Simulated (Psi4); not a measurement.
# MgHCl (SMILES [MgH][Cl]), step by step

Aim: a geometry optimisation (HF-3c/MINIX), then vibrational wavenumbers, then the energy (CCSD(T)/cc-pVDZ) of MgHCl. 

The calculation is run with Psi4 1.11.

## Step 1: Starting point

MgHCl has 3 atoms, charge 0, and is taken as a singlet. SMILES: `[MgH][Cl]`. Geometry: relaxed at PBE0-D4/def2-TZVP. The run starts from this shape.

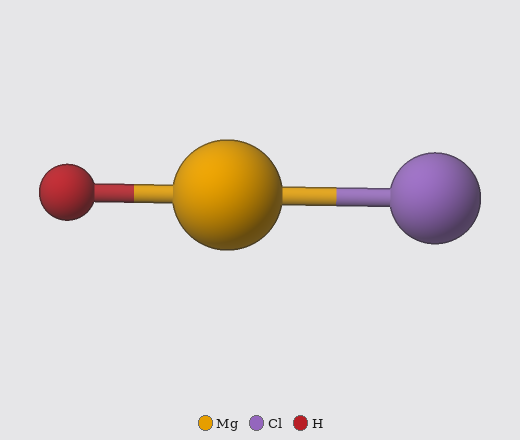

The structure, seen from a chosen angle (magnesium amber, chlorine purple, hydrogen red).

## Step 2: A geometry optimisation at HF-3c/MINIX (density fitting) (run 1)

Input file clhmg.xyz:

```xyz
3
ClHMg
Mg    -0.150000    -0.002000    -0.082600
Cl     1.766500    -0.265500     0.937500
H     -1.627500     0.202700    -0.868200
```

Input file calc.py:

```python
import psi4

psi4.set_memory(1600000000)
psi4.set_num_threads(1)
psi4.set_output_file('output.dat', False)

with open('clhmg.xyz') as f:
    atoms = ''.join(f.readlines()[2:])
mol = psi4.geometry('0 1\n' + atoms + 'symmetry c1')

psi4.set_options({
    'reference': 'rks',
    'geom_maxiter': 60,
})

result, w = psi4.optimize('hf-3c', return_wfn=True)
print(f'hf-3c energy: {result:.10f} Eh')
mol.save_xyz_file('final.xyz', False)
```

Command:

```console
$ python calc.py
```

output.dat:

```text
[...]
  Running in c1 symmetry.
[...]
  Nuclear repulsion =   55.450201829477777
[...]
  Multiplicity = 1
[...]
  Nalpha       = 15
  Nbeta        = 15
[...]
    Number of basis functions: 24
[...]
   @DF-RKS iter   1:  -656.36613495691267   -1.02518e+00   7.16063e-03 ADIIS/DIIS
[...]
   @DF-RKS iter   6:  -656.40020324486727   -1.13687e-13   1.64352e-09 DIIS
[...]
  @DF-RKS Final Energy:  -656.40020324486727
   => Energetics <=
    Nuclear Repulsion Energy =             55.8234948412835692
    One-Electron Energy =               -1025.2001201952118663
    Two-Electron Energy =                 312.9791024190305393
    Total Energy =                       -656.4002032448673845
[...]
 Multipole Moments:
 ------------------------------------------------------------------------------------
     Multipole            Electronic (a.u.)      Nuclear  (a.u.)        Total (a.u.)
 ------------------------------------------------------------------------------------
 L = 1.  Multiply by 2.5417464519 to convert [e a0] to [Debye]
 Dipole X            :         -0.2922626            0.4723692            0.1801066
 Dipole Y            :         -2.1739148            3.5228391            1.3489243
 Dipole Z            :         -0.0000000            0.0000000            0.0000000
 Magnitude           :                                                    1.3608950
[...]
  -Total Gradient:
     Atom            X                  Y                   Z
    ------   -----------------  -----------------  -----------------
       1        0.000010085337     0.000155923411     0.000000000000
       2       -0.000005100216    -0.000072506015    -0.000000000000
       3       -0.000004985121    -0.000083417397    -0.000000000000
[...]
```

On the terminal:

```text
Optimizer: Optimization complete!
hf-3c energy: -656.4002032449 Eh
```

Wall time 3.9 s (1 thread of AMD EPYC 9R14 (Zen 4), shared host); peak memory 0.22 GiB.

Steps, from the record of the run:

```csv
step,energy from the first frame kept (eV),largest force (eV/Å)
0,0.0000,0.9987
1,-0.0332,0.3849
2,-0.0369,0.0351
3,-0.0370,0.0080
```

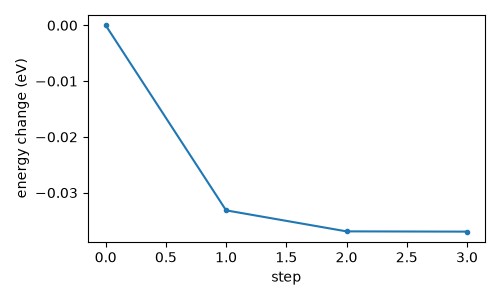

Energy along the run.

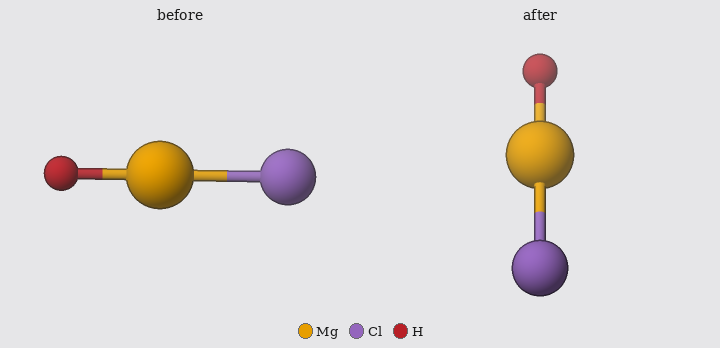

Before and after, at one scale.

After the run. Bond lengths: Mg1–Cl2 2.180 Å, Mg1–H3 1.615 Å. Angles: Cl2–Mg1–H3 180.0°.

## Step 3: Vibrational wavenumbers at HF-3c/MINIX (density fitting) (run 2)

Input file job.dat:

```
memory 1600 mb

molecule {
  0 1
  Mg     0.000000     0.000000    -0.188413
  Cl     0.000000     0.000000     1.991550
  H      0.000000     0.000000    -1.803137
}

set {
  t 400.0
  rotational_symmetry_number 1
}

E, wfn = freq("hf-3c", return_wfn=True)
print_variables()
```

Command:

```console
$ psi4 job.dat job.out -n 1
```

job.out:

```text
[...]
  Running in c2v symmetry.
[...]
  Nuclear repulsion =   55.823501086102972
[...]
  Multiplicity = 1
[...]
  Nalpha       = 15
  Nbeta        = 15
[...]
    Number of basis functions: 24
[...]
   @DF-RHF iter   1:  -656.36926117417329   -1.01050e+00   1.13585e-02 DIIS/ADIIS
[...]
  -Total Gradient:
     Atom            X                  Y                   Z
    ------   -----------------  -----------------  -----------------
       1        0.000000000000     0.000000000000    -0.000156012894
       2       -0.000000000000     0.000000000000     0.000072490587
       3       -0.000000000000     0.000000000000     0.000083522312
[...]
   @DF-RHF iter   9:  -656.40020324864759    1.13687e-13   1.59359e-09 DIIS
[...]
  @DF-RHF Final Energy:  -656.40020324864759
   => Energetics <=
    Nuclear Repulsion Energy =             55.8235010861029721
    One-Electron Energy =               -1025.2001325260405338
    Two-Electron Energy =                 312.9791084962681111
    Total Energy =                       -656.4002032486475855
[...]
  ==> Harmonic Vibrational Analysis <==
[...]
  Freq [cm^-1]                 368.9751            368.9751            496.6763
[...]
  IR activ [km/mol]            177.6240            177.6240            40.3572
[...]
  Freq [cm^-1]                2100.2257
[...]
  IR activ [km/mol]             0.3053
[...]
  Total E_0, Enthalpy at 0 [K]                                                         -656.39260590 [Eh]
[...]
  Total H, Enthalpy at  400.00 [K]                                                     -656.38649822 [Eh]
[...]
  Total G, Gibbs energy at  400.00 [K]                                                 -656.42476557 [Eh]
[...]
```

Standard output:

```text
Warning: used thermodynamics relations inappropriate for low-frequency modes: ['368.9751' '368.9751' '496.6763']
```

Wall time 4.2 s (1 thread of AMD EPYC 9R14 (Zen 4), shared host); peak memory 0.23 GiB.

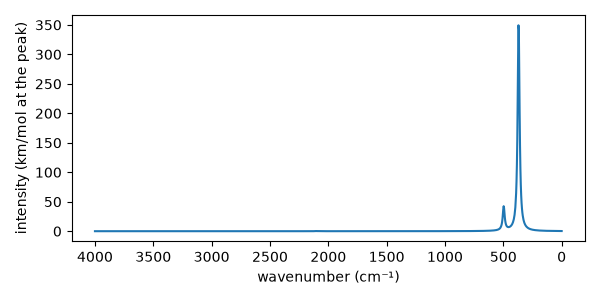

Harmonic infrared spectrum, unscaled, lines broadened by 10 cm⁻¹.

## Step 4: A single-point energy at CCSD(T)/cc-pVDZ (run 3)

Input file job.dat:

```
memory 1600 mb

molecule mol {
  0 1
  Mg     0.818534     0.969406     1.023010
  Cl     1.036320    -0.995833     0.105053
  H      0.657843     2.424995     1.703285
  symmetry c1
}

set basis cc-pVDZ
set reference rhf
set scf_type pk
set freeze_core true

energy("ccsd(t)")
```

Command:

```console
$ psi4 -i job.dat -o job.out -n 1
```

job.out:

```text
[...]
  Running in c1 symmetry.
[...]
  Nuclear repulsion =   55.823492086535126
[...]
  Multiplicity = 1
[...]
  Nalpha       = 15
  Nbeta        = 15
[...]
    Number of basis functions: 41
[...]
   @RHF iter   1:  -659.73239816293858   -5.77704e-01   4.74525e-03 DIIS/ADIIS
[...]
   @RHF iter   9:  -659.75872014403262   -6.13909e-12   3.44801e-09 DIIS
[...]
  @RHF Final Energy:  -659.75872014403262
   => Energetics <=
    Nuclear Repulsion Energy =             55.8234920865351256
    One-Electron Energy =               -1027.4363421414871027
    Two-Electron Energy =                 311.8541299109193119
    Total Energy =                       -659.7587201440326226
[...]
 Multipole Moments:
 ------------------------------------------------------------------------------------
     Multipole            Electronic (a.u.)      Nuclear  (a.u.)        Total (a.u.)
 ------------------------------------------------------------------------------------
 L = 1.  Multiply by 2.5417464519 to convert [e a0] to [Debye]
 Dipole X            :         -0.3807124            0.4737036            0.0929913
 Dipole Y            :         -2.8246083            3.5226599            0.6980517
 Dipole Z            :          0.0000000           -0.0000000           -0.0000000
 Magnitude           :                                                    0.7042184
[...]
      * MP2 total energy                      = -659.928184022415508
[...]
      * CCSD total energy                     = -659.948594483360807
[...]
      * CCSD(T) total energy                  = -659.951439550274358
[...]
```

It took 6.3 s on 1 thread of AMD EPYC 9R14 (Zen 4), shared host; peak memory 0.32 GiB.

## Step 5: Summary of results

| quantity | value |
| --- | --- |
| run 1, HF-3c/MINIX: total energy at the end | -656.40020 Eh |
| run 1, HF-3c/MINIX: dipole moment | 3.46 D |
| run 1, HF-3c/MINIX: HOMO energy | -10.47 eV |
| run 1, HF-3c/MINIX: LUMO energy | 5.10 eV |
| run 1, HF-3c/MINIX: HOMO–LUMO gap | 15.57 eV |
| run 2, HF-3c/MINIX: lowest harmonic wavenumber | 369 cm⁻¹ |
| run 2, HF-3c/MINIX: highest harmonic wavenumber | 2100 cm⁻¹ |
| run 2, HF-3c/MINIX: zero-point energy | 19.9 kJ/mol |
| run 2, HF-3c/MINIX: ideal-gas entropy at 400 K (symmetry number 1 as used) | 60.0 cal/(mol K) |
| run 3, CCSD(T)/cc-pVDZ: total energy | -659.95144 Eh |
| run 3, CCSD(T)/cc-pVDZ: HOMO energy (Hartree–Fock orbitals) | -11.34 eV |
| run 3, CCSD(T)/cc-pVDZ: LUMO energy (Hartree–Fock orbitals) | 1.47 eV |
| run 3, CCSD(T)/cc-pVDZ: HOMO–LUMO gap (Hartree–Fock orbitals) | 12.81 eV |
| run 3, CCSD(T)/cc-pVDZ: correlation energy (10 core orbitals frozen) | -192.7 mEh |
| run 3, CCSD(T)/cc-pVDZ: (T) correction | -2.85 mEh |
| run 3, CCSD(T)/cc-pVDZ: T1 diagnostic | 0.010 |

The optimisation (run 1, HF-3c/MINIX) took 4 steps and changed the energy by -0.037 eV. All 4 modes (run 2, HF-3c/MINIX) are real, so the shape is a minimum at this level. The triples (run 3, CCSD(T)/cc-pVDZ) make up 1.5 % of the correlation energy.
